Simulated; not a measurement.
**BH3SO: geometry relaxation**

System: BH3SO.
Method: UKS PBE-D4/cc-pVDZ.

It belongs to a series of runs on one base structure; here: end point A relaxed. Figures and captions count atoms from 1; the log counts them from 0 in places.

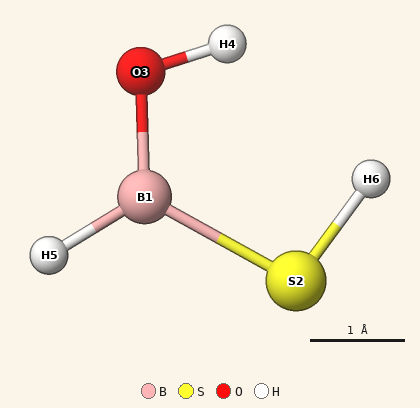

The starting structure (ball-and-stick view, seen at a tilt; atoms are numbered from 1 in the order of the input). Bond lengths as drawn: B–H 1.21 Å, B–O 1.36 Å, B–S 1.86 Å, H–O 0.97 Å and H–S 1.37 Å.

**Input file**
```yaml
crystal:
  periodic: [false, false, false]
  atoms:
    - { symbol: B, position_ang: [-0.136538, 0.681315, -0.113349] }
    - { symbol: S, position_ang: [0.865419, -0.055648, 1.272135] }
    - { symbol: O, position_ang: [-0.713168, -0.112239, -1.058189] }
    - { symbol: H, position_ang: [-0.470891, -1.028654, -0.830476] }
    - { symbol: H, position_ang: [-0.269284, 1.880668, -0.16497] }
    - { symbol: H, position_ang: [0.724562, -1.365342, 0.894748] }
magnetization:
  spin_polarized: true
basis:
  gaussian: { orbitals: cc-pVDZ }
hamiltonian:
  xc: pbe
  dispersion: d4
relax:
  f_tol: 0.03
  max_steps: 50
```

Run as:
```bash
dft run input.yaml --threads 2 --pin off --max-ram 3072MiB --backend cpu --events-out ev --progress --plain --runs-dir out
```

**Log**
```
The last accepted step is kept in [file] (removed where the run ends without a failure and the disk answers)
Engine: dft, x86_64-unknown-linux-gnu
Functional definition: PBE
  parameter kappa = 0.804
  parameter beta = 0.06672455060314922
  exchange = pbe_x(kappa = kappa, mu = beta*pi^2/3)
  correlation = pbe_c(beta = beta)
714 factors; their error is unknown
mean field evaluation 1: about -13597.1096 eV, gradient 3.4e1 eV
mean field evaluation 2: about -13577.8730 eV, gradient 7.6e1 eV
mean field evaluation 4: about -13601.4978 eV, gradient 3.6e0 eV
mean field evaluation 8: about -13601.5421 eV, gradient 1.1e-1 eV
mean field -13601.54217693 eV, -499.8474555459 hartree, gradient 1.1e-5 eV, S^2 0.000000; 0 other end points of the search recorded, 0 dependent functions left out
the calculation of the forces begins
reference -13601.54220383 eV, -499.8474565342 hartree; 16, 16 occupied and 45, 45 virtual orbitals, 714 factors
relax step   1: F+E_penalty+E_count = -13601.62848989 eV  Δ(F+E_penalty+E_count) = +0.000e0 eV  max|allowed force component| = 5.500e-1 eV/Å  Δτ_max = 0.0000 Å  (27 SCF iters, accepted)
these checks for a lower state are left out or cut short: starts, cluster_reference, orbital_swaps, neighbouring_geometries, increment
714 factors; their error is unknown
mean field evaluation 16: about -13601.5876 eV, gradient 2.3e0 eV
mean field -13601.58460832 eV, -499.8490148704 hartree, gradient 7.0e-6 eV, S^2 0.000000; 0 other end points of the search recorded, 0 dependent functions left out
the calculation of the forces begins
reference -13601.58463542 eV, -499.8490158665 hartree; 16, 16 occupied and 45, 45 virtual orbitals, 714 factors
relax step   2: F+E_penalty+E_count = -13601.67045722 eV  Δ(F+E_penalty+E_count) = -4.197e-2 eV  max|allowed force component| = 3.171e-1 eV/Å  Δτ_max = 0.0891 Å  (28 SCF iters, accepted)
these checks for a lower state are left out or cut short: starts, cluster_reference, orbital_swaps, neighbouring_geometries, increment
714 factors; their error is unknown
mean field -13601.60322233 eV, -499.8496989228 hartree, gradient 7.2e-6 eV, S^2 0.000000; 0 other end points of the search recorded, 0 dependent functions left out
the calculation of the forces begins
reference -13601.60324956 eV, -499.8496999234 hartree; 16, 16 occupied and 45, 45 virtual orbitals, 714 factors
relax step   3: F+E_penalty+E_count = -13601.68875825 eV  Δ(F+E_penalty+E_count) = -1.830e-2 eV  max|allowed force component| = 3.292e-1 eV/Å  Δτ_max = 0.0926 Å  (29 SCF iters, accepted)
these checks for a lower state are left out or cut short: starts, cluster_reference, orbital_swaps, neighbouring_geometries, increment
714 factors; their error is unknown
mean field evaluation 32: about -13601.6054 eV, gradient 4.7e-2 eV
mean field -13601.60538790 eV, -499.8497785062 hartree, gradient 1.6e-5 eV, S^2 0.000000; 0 other end points of the search recorded, 0 dependent functions left out
the calculation of the forces begins
reference -13601.60541514 eV, -499.8497795071 hartree; 16, 16 occupied and 45, 45 virtual orbitals, 714 factors
relax step   4: F+E_penalty+E_count = -13601.69088944 eV  Δ(F+E_penalty+E_count) = -2.131e-3 eV  max|allowed force component| = 1.519e-1 eV/Å  Δτ_max = 0.0115 Å  (29 SCF iters, accepted)
these checks for a lower state are left out or cut short: starts, cluster_reference, orbital_swaps, neighbouring_geometries, increment
714 factors; their error is unknown
mean field -13601.60648603 eV, -499.8498188617 hartree, gradient 1.3e-5 eV, S^2 0.000000; 0 other end points of the search recorded, 0 dependent functions left out
the calculation of the forces begins
reference -13601.60651327 eV, -499.8498198626 hartree; 16, 16 occupied and 45, 45 virtual orbitals, 714 factors
relax step   5: F+E_penalty+E_count = -13601.69198454 eV  Δ(F+E_penalty+E_count) = -1.095e-3 eV  max|allowed force component| = 5.424e-2 eV/Å  Δτ_max = 0.0097 Å  (29 SCF iters, accepted)
these checks for a lower state are left out or cut short: starts, cluster_reference, orbital_swaps, neighbouring_geometries, increment
714 factors; their error is unknown
mean field -13601.60663586 eV, -499.8498243678 hartree, gradient 8.8e-5 eV, S^2 0.000000; 0 other end points of the search recorded, 0 dependent functions left out
the calculation of the forces begins
reference -13601.60666310 eV, -499.8498253688 hartree; 16, 16 occupied and 45, 45 virtual orbitals, 714 factors
relax step   6: F+E_penalty+E_count = -13601.69214555 eV  Δ(F+E_penalty+E_count) = -1.610e-4 eV  max|allowed force component| = 1.233e-2 eV/Å  Δτ_max = 0.0030 Å  (21 SCF iters, accepted)
714 factors; their error is unknown
mean field evaluation 64: about -13601.6066 eV, gradient 1.1e-5 eV
```

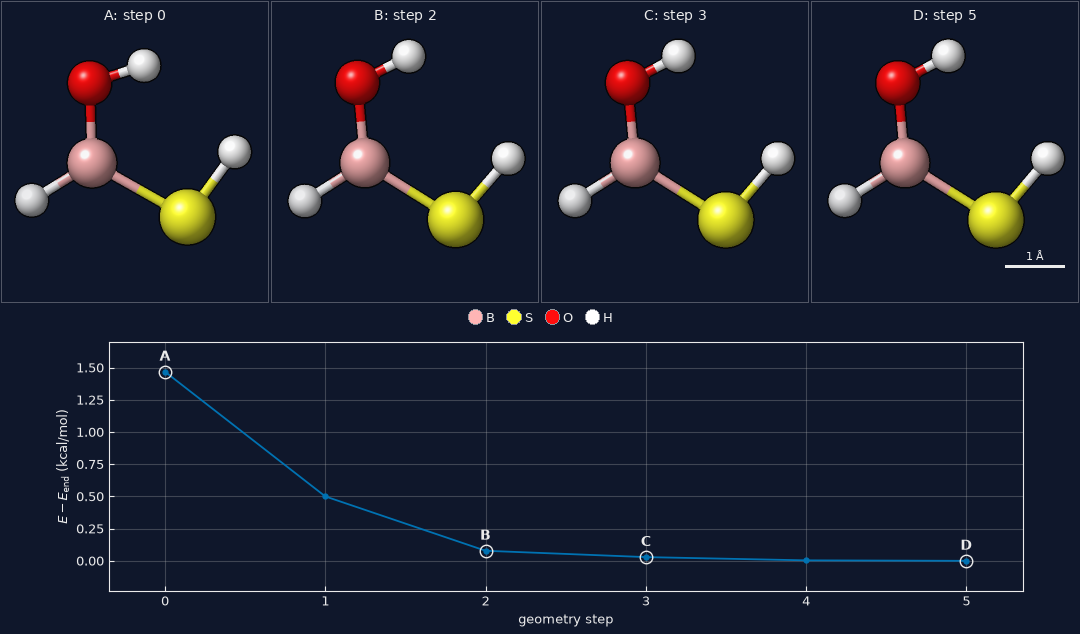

Frames of the relaxation (ball-and-stick view, seen on its broad side) above the curves, on which the letters mark them (the first geometry is step 0 here and step 1 in the log).

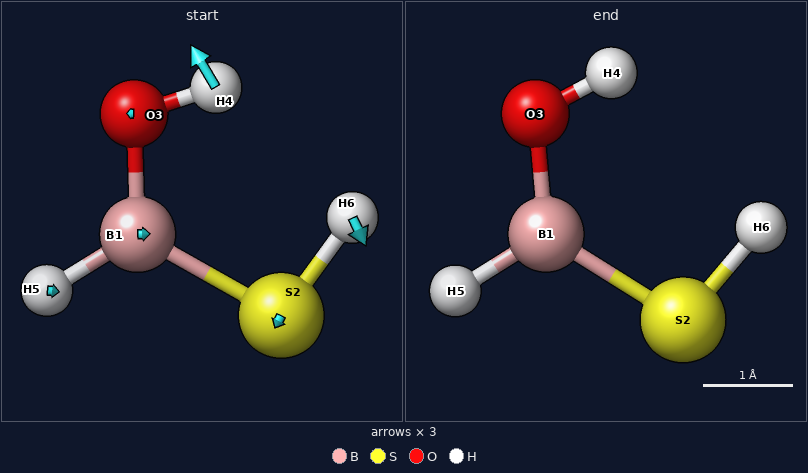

Before (left) and after (right) the relaxation, at one scale (ball-and-stick view, seen on its broad side). The teal arrows give the displacements, magnified 3 times. The energy falls by 1.47 kcal/mol in 5 geometry steps. Largest force component: 0.55 eV/Å at the start, 0.012 eV/Å at the end. The largest move after the best rigid fit is that of H4, 0.19 Å. Largest moves by element: H 0.19 Å, S 0.06 Å, B 0.05 Å, O 0.03 Å. Among the contacts that change: B1–S2 1.862 → 1.824 Å, B1–H5 1.208 → 1.212 Å, B1–O3 1.362 → 1.366 Å. Among the angles that change: B1–O3–H4 106.3° → 113.3°, S2–B1–O3 120.9° → 126.9°, O3–B1–H5 120.2° → 117.1°. (Atoms are counted from 1 in the order of the input.)

```
mean field -13601.60663586 eV, -499.8498243678 hartree, gradient 8.8e-5 eV, S^2 0.000000; 1 other end points of the search recorded, 0 dependent functions left out
the calculation of the forces begins
reference -13601.60666310 eV, -499.8498253688 hartree; 16, 16 occupied and 45, 45 virtual orbitals, 714 factors
Total energy: -13601.69217279 eV, -499.8529677919 hartree
Atom 0 at    -0.116902     0.640153    -0.092239 Å, force    -0.007258     0.001703    -0.006699 eV/Å
Atom 1 at     0.877616    -0.004576     1.294371 Å, force     0.000185     0.000315    -0.000603 eV/Å
Atom 2 at    -0.721729    -0.088945    -1.076391 Å, force     0.006328     0.011004     0.011820 eV/Å
Atom 3 at    -0.579746    -1.050898    -0.986382 Å, force    -0.000496    -0.012329    -0.004373 eV/Å
Atom 4 at    -0.249752     1.844212    -0.135776 Å, force     0.002186    -0.001789     0.000770 eV/Å
Atom 5 at     0.790613    -1.339847     0.996316 Å, force    -0.000946     0.001096    -0.000915 eV/Å
Dipole moment:    -0.009036    -0.458101    -0.070783 e Å
```

**Trajectory as extended XYZ (Å, eV, eV/Å), 6 frames, from step=1 to step=6**
```
6
Properties=species:S:1:pos:R:3:forces:R:3 step=1 energy=-13601.62849
B    -0.1365    0.6813   -0.1133    0.3993  -0.3069   0.5500
S     0.8654   -0.0556    1.2721   -0.1912   0.4566  -0.2367
O    -0.7132   -0.1122   -1.0582   -0.0084   0.1135  -0.0286
H    -0.4709   -1.0287   -0.8305   -0.1945  -0.2912  -0.3024
H    -0.2693    1.8807   -0.1650   -0.0034   0.0341   0.0148
H     0.7246   -1.3653    0.8947   -0.0018  -0.0061   0.0027
6
Properties=species:S:1:pos:R:3:forces:R:3 step=2 energy=-13601.67046
B    -0.1278    0.6560   -0.1058    0.2172  -0.0950   0.2946
S     0.8769   -0.0255    1.2888   -0.2367   0.1754  -0.3171
O    -0.7201   -0.1002   -1.0796    0.1650  -0.0789   0.2587
H    -0.5241   -1.0432   -0.9004   -0.1596  -0.0169  -0.2521
H    -0.2561    1.8578   -0.1415   -0.0233   0.0381  -0.0335
H     0.7513   -1.3447    0.9383    0.0374  -0.0226   0.0494
6
Properties=species:S:1:pos:R:3:forces:R:3 step=3 energy=-13601.68876
B    -0.1163    0.6412   -0.0957   -0.1575  -0.0252  -0.1602
S     0.8723   -0.0040    1.2876    0.0723  -0.0816   0.0685
O    -0.7319   -0.0859   -1.0814    0.1993  -0.2838   0.1972
H    -0.5706   -1.0522   -0.9800   -0.1017   0.3292  -0.0831
H    -0.2466    1.8461   -0.1315    0.0008  -0.0071  -0.0146
H     0.7932   -1.3452    1.0010   -0.0132   0.0684  -0.0078
6
Properties=species:S:1:pos:R:3:forces:R:3 step=4 energy=-13601.69089
B    -0.1240    0.6380   -0.0878    0.0159   0.0299  -0.1504
S     0.8783   -0.0026    1.2921   -0.0135  -0.0591   0.0232
O    -0.7215   -0.0873   -1.0829    0.0556  -0.1047   0.1519
H    -0.5788   -1.0514   -0.9837   -0.0315   0.1121  -0.0462
H    -0.2455    1.8433   -0.1348   -0.0303  -0.0050   0.0129
H     0.7916   -1.3399    0.9969    0.0038   0.0269   0.0086
6
Properties=species:S:1:pos:R:3:forces:R:3 step=5 energy=-13601.69198
B    -0.1157    0.6389   -0.0928   -0.0224   0.0251   0.0000
S     0.8780   -0.0039    1.2963   -0.0164  -0.0110  -0.0349
O    -0.7227   -0.0894   -1.0770    0.0293   0.0446   0.0385
H    -0.5793   -1.0502   -0.9854   -0.0018  -0.0542  -0.0104
H    -0.2496    1.8430   -0.1353    0.0045  -0.0011  -0.0040
H     0.7894   -1.3382    0.9941    0.0068  -0.0033   0.0108
6
Properties=species:S:1:pos:R:3:forces:R:3 step=6 energy=-13601.69215
B    -0.1169    0.6402   -0.0922   -0.0073   0.0017  -0.0067
S     0.8776   -0.0046    1.2944    0.0002   0.0003  -0.0006
O    -0.7217   -0.0889   -1.0764    0.0063   0.0110   0.0118
H    -0.5797   -1.0509   -0.9864   -0.0005  -0.0123  -0.0044
H    -0.2498    1.8442   -0.1358    0.0022  -0.0018   0.0008
H     0.7906   -1.3398    0.9963   -0.0009   0.0011  -0.0009
```

**Key numbers**

- outcome: converged
- total energy: −13601.6922 eV
- mean-field energy: −13601.6067 eV
- largest force (length of the vector) at the end: 0.017 eV/Å
- hardware: 2 threads of Intel Xeon (Sapphire Rapids), 16 GiB of memory available, shared host
- wall time: 5.2 s (CPU time 9.8 s)
- peak memory: 0.16 GiB
